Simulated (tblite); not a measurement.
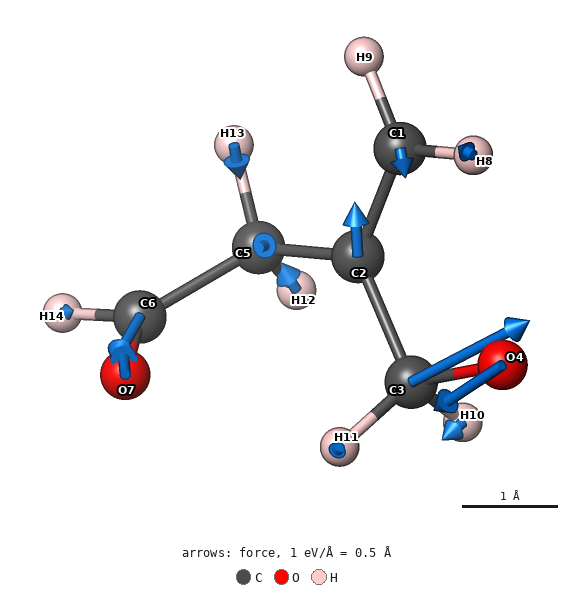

Starting geometry of C₅H₇O₂ (multiplicity 2) with the computed forces as blue arrows. A ball-and-stick model, seen at a tilt.

Method: GFN2-xTB geometry optimisation, gas phase (tblite 0.8.0). 

### What follows when this structure is relaxed?

It isn't relaxed: the largest force vector, on C3, is 3.29 eV/Å. The final displacements have little in common with the starting forces (cosine between the two patterns 0.26). The atom that moves furthest after the best rigid fit is O7 (0.48 Å). By element the largest moves are O 0.48 Å, H 0.28 Å, C 0.13 Å. Some distances before and after: C3–O4 1.403 → 1.302 Å, C3–H11 1.096 → 1.136 Å, C5–H13 1.115 → 1.091 Å, C5–H12 1.121 → 1.097 Å. Among the angles between lasting bonds that change: H10–C3–H11 113.2° → 100.0°, C2–C3–H11 113.2° → 102.8°, C2–C3–O4 109.9° → 118.9°. Among other motions, groups turn about C5–C6 by about 25°. The energy falls by 10.9 kcal/mol in 75 geometry steps.

Run time: the GFN2-xTB geometry optimisation behind this (14 atoms in its input) took 0.38 s of wall time on one thread of Arm Neoverse V1, with a peak memory of 0.18 GiB. The host was shared with other jobs, which can slow a run.
